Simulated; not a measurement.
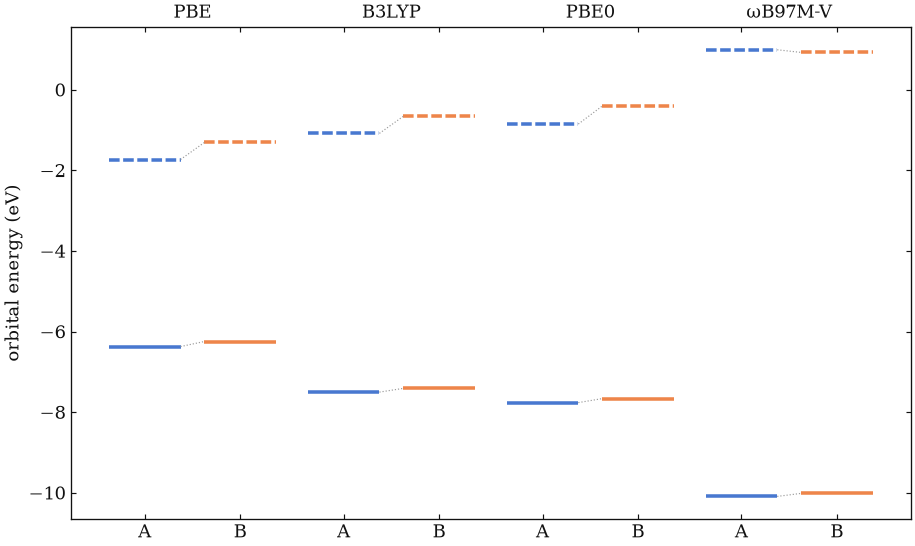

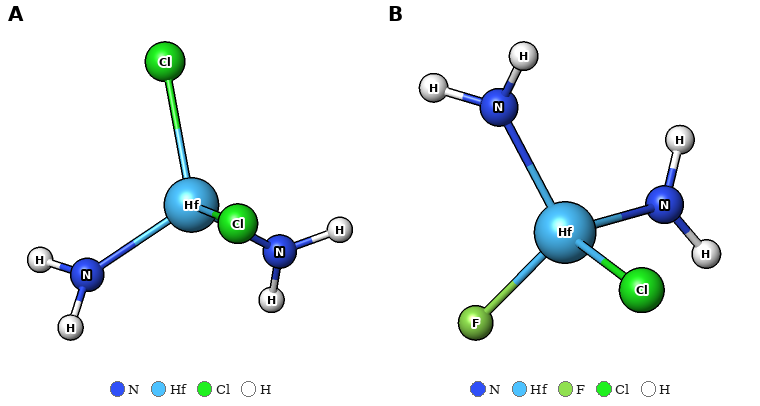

One change: A, HfN₂H₄Cl₂ (SMILES [NH2][Hf]([NH2])([Cl])[Cl]), becomes B, HfN₂H₄ClF (SMILES [NH2][Hf]([NH2])([F])[Cl]). Cl on Hf is replaced by F. HOMO (solid) and LUMO (dashed) computed in def2-TZVPP at PBE0-D4/def2-TZVP geometries, both minima by their frequencies, gas phase. Empty levels above zero depend strongly on the basis.

What does the change do to HOMO and LUMO?

PBE: the HOMO rises by 0.13 eV, the LUMO rises by 0.42 eV, and the separation goes from 4.64 to 4.94 eV. B3LYP: the HOMO rises by 0.09 eV, the LUMO rises by 0.42 eV, and the separation goes from 6.42 to 6.75 eV. PBE0: the HOMO rises by 0.10 eV, the LUMO rises by 0.45 eV, and the separation goes from 6.91 to 7.26 eV. ωB97M-V: the HOMO rises by 0.07 eV, the LUMO falls by 0.07 eV, and the separation goes from 11.08 to 10.94 eV.

Do the functionals agree on the effect?

Not on every direction; the HOMO shift lies between 0.07 and 0.13 eV and the LUMO shift between −0.07 and 0.45 eV, while the separations themselves differ by up to 6.4 eV between functionals.

Known limits of this run: core potentials past krypton; spin-orbit coupling is left out, and with Hf it can shift these values.
